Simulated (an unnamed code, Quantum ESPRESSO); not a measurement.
# C(100) 2×1, H on each dimer atom of both faces: the 4πα/A at a withheld member of a series

Method. Quantum ESPRESSO 7.5, PBE, GBRV ultrasoft. All atoms relax in a periodic cell with 16 Å of vacuum in the starting cell; runs with a sawtooth field of 0 and 0.1 V/Å and a dipole correction follow on the relaxed atoms, and bands along a path. Fermi-Dirac smearing of 0.002 Ry. The slabs take the lattice constants of the bulk relaxed by the same program. The series steps the number of layers.

| number of layers | 4πα/A (Å) |
| --- | --- |
| 5 layers | 5.482 |
| 7 layers | 7.017 |
| 11 layers | 9.997 |
| 13 layers | 11.501 |
| 15 layers | 12.972 |

One more run was made and is withheld. What is the 4πα/A at 9 layers?

By hand: The rows at 7 layers and 11 layers give a slope of (9.997 − (7.017))/(11 − (7)) = 0.745, so a straight line gives 8.507 Å. A parabola through these and the row at 5 layers gives 8.522 Å.

What the calculation gave: 8.515 Å. The line misses by −0.008 and the parabola by +0.007 Å. Both misses are under 5 % of the step from the nearer row.

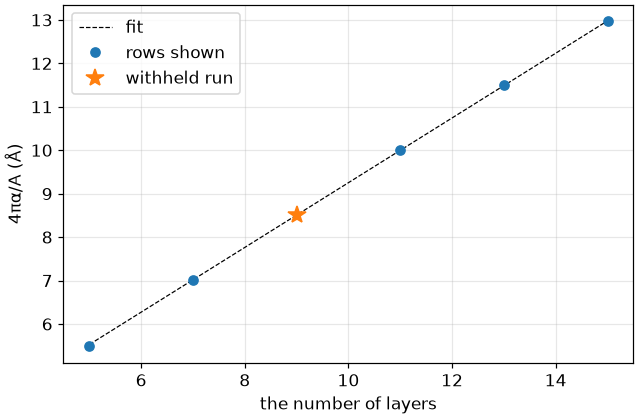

The rows shown, the fit and the withheld run.

Caveats: Semilocal gaps are too small; no spin-orbit coupling; every broken bond is capped, which crowds large atoms; the ions are held in the field.

Wall times in the study that this comes from, which may hold more runs than are used here (PBE, 14 to 34 atoms), all on 4 MPI ranks of Arm Neoverse V1, shared host:

| program | run | k-mesh | cutoff | runs | wall time |
| --- | --- | --- | --- | --- | --- |
| Quantum ESPRESSO's pw.x | relaxation of atoms | 4×8×1 | 40 Ry | 6 | 3.6 to 38 min each |
| Quantum ESPRESSO's pw.x | SCF | 4×8×1 | 40 Ry | 12 | 20 s to 2.4 min each |
| Quantum ESPRESSO's pp.x | post-processing | – | – | 12 | 0.79 to 0.89 s each |
| Quantum ESPRESSO's pw.x | bands at fixed density | – | 40 Ry | 6 | 36 s to 3.6 min each |

Each time is that of one step. Some steps read the files of earlier runs, which need not all be listed here.
